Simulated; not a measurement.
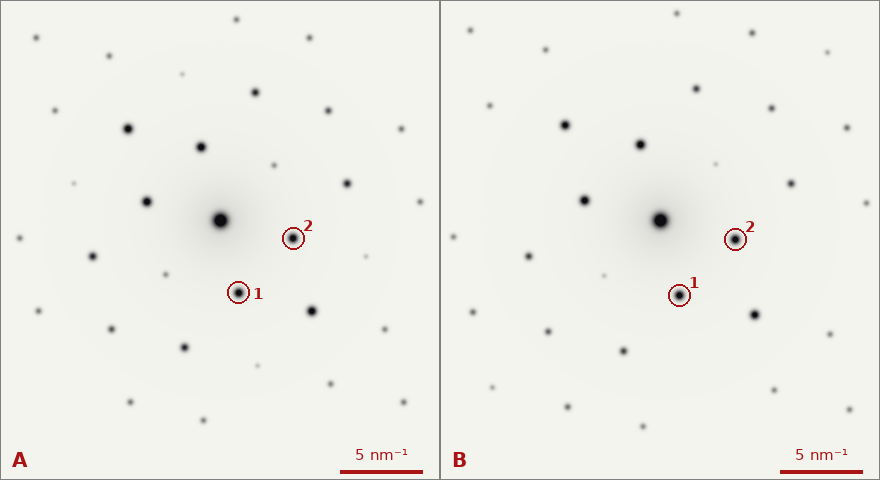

Kinematic electron diffraction patterns (300 kV, B = 0.5 Å², same scale) along [010] of the run's own cell, for the start and the end of one relaxation of H3C2 with DFT PBE, scalar-relativistic, plane waves, PAW. k mesh 18×18×18. The start is a generated model structure, and the relaxation ends in the nearest stationary point of its symmetry, not necessarily the ground state. Spot 1 is -1 0 0 and spot 2 is 0 0 1 in both.

Start structure:

```
CELL_PARAMETERS angstrom
1.21546 0.70175 6.93860
-1.21546 0.70175 6.93860
0.00000 -1.40349 6.93860
ATOMIC_POSITIONS crystal
H 0.00000 0.00000 0.00000
H 0.25757 0.25757 0.25757
H 0.74243 0.74243 0.74243
C 0.38624 0.38624 0.38624
C 0.61376 0.61376 0.61376
```

Q: Which pattern belongs to the start structure, and which to the relaxed one?

A: B is the start: its cell gives d(1) = 2.095 Å, d(2) = 2.095 Å and an angle of 61.0°. A is the relaxed structure, with d(1) = 2.165 Å (+3.4 %), d(2) = 2.165 Å (+3.4 %) and 61.5°.

Q: Name reflections whose intensity changes strongly on relaxation.

A: 1 0 2 goes from 20 to 35 % of the strongest spot.

Q: Summarise the relaxation behind the change.

A: The volume changed by -8.9 % to 6.47 Å³ an atom; with the mean shift removed, the atoms moved by up to 0.19 Å relative to the cell; the space group stayed R-3m (No. 166); the free energy fell by 35 meV an atom. Relaxed cell: a = 6.066 Å, b = 6.066 Å, c = 6.066 Å, α = 23.96°, β = 23.96°, γ = 23.96°.

Cost: the PBE cell relaxation behind this (5 atoms in its input) needed 3.8 min of wall time on one thread of Intel Xeon 6975P-C (Granite Rapids), with a peak memory of 0.57 GiB. The command was `dft run input.yaml --threads 1 --pin off --max-ram 2560MiB --backend cpu --events-out ev --progress --plain --runs-dir out`. The host was shared, and the program was a development build.
